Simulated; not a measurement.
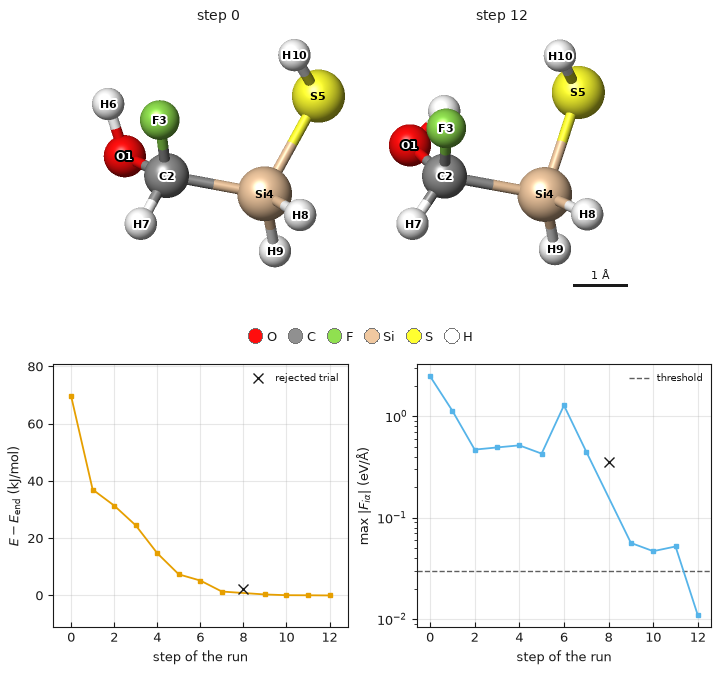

First and last geometry of a relaxation of CH5FOSSi (coarse preliminary run), with the history of the run. Style: ball-and-stick. Shown face on.

The start comes from a force field.

All numbers below come from RKS PBE-D4/def2-SVP.

The input:
```yaml
crystal:
  periodic: [false, false, false]
  atoms:
    - {symbol: O, position_ang: [-0.962000, 0.654900, 1.494800]}
    - {symbol: C, position_ang: [0.224000, 0.317300, 0.891800]}
    - {symbol: F, position_ang: [0.668100, 1.474700, 0.326000]}
    - {symbol: Si, position_ang: [0.301400, -1.002400, -0.418200]}
    - {symbol: S, position_ang: [-0.966500, -0.411300, -2.120400]}
    - {symbol: H, position_ang: [-1.123500, 1.642300, 1.204000]}
    - {symbol: H, position_ang: [0.935500, 0.049700, 1.707700]}
    - {symbol: H, position_ang: [1.642400, -1.247400, -0.928400]}
    - {symbol: H, position_ang: [-0.305800, -2.286500, 0.138600]}
    - {symbol: H, position_ang: [-0.330400, 0.757600, -2.292900]}
basis:
  gaussian: {orbitals: def2-SVP}
hamiltonian: {xc: pbe, dispersion: d4}
relax: {f_tol: 0.03, max_steps: 200}
```

Launched with:
```bash
dft run in.yaml --threads 4 --pin off --events-out ev --progress --plain --max-ram 10444MiB
```

What do the curves and the structures tell?

Answer. It converged. Over 11 accepted moves (12 points after the start) the energy falls by 69.6 kJ/mol. Largest force component: 2.5 eV/Å at the start, 0.011 eV/Å at the end. The line search rejected the trial step at point 8 of the run, counted from 0. The atom that moves furthest after the best rigid fit is H6 (1.10 Å). By element the largest moves are H 1.10 Å, S 0.46 Å, F 0.43 Å, O 0.26 Å, C 0.19 Å, Si 0.06 Å. Some distances before and after: C2–Si4 1.861 → 1.932 Å, C2–F3 1.363 → 1.422 Å, O1–H6 1.042 → 0.988 Å, Si4–H8 1.456 → 1.501 Å. Bond angles that change, for instance: O1–C2–Si4 121.3° → 111.5°, C2–Si4–S5 109.2° → 101.6°, Si4–C2–H7 108.6° → 115.5°. Among other motions, groups turn about O1–C2 by about 75°. Cost: 14 s on 4 threads of Arm Neoverse V2, on a shared host.

| step | E − E(0), kJ/mol | largest force component, eV/Å | note |
| --- | --- | --- | --- |
| 0 | 0.00 | 2.4856 |  |
| 1 | -32.63 | 1.1350 |  |
| 2 | -38.24 | 0.4697 |  |
| 3 | -45.15 | 0.4935 |  |
| 4 | -54.88 | 0.5173 |  |
| 5 | -62.26 | 0.4289 |  |
| 6 | -64.43 | 1.2820 |  |
| 7 | -68.27 | 0.4481 |  |
| 8 | -67.22 | 0.3551 | rejected |
| 9 | -69.29 | 0.0565 |  |
| 10 | -69.54 | 0.0468 |  |
| 11 | -69.58 | 0.0521 |  |
| 12 | -69.63 | 0.0109 |  |
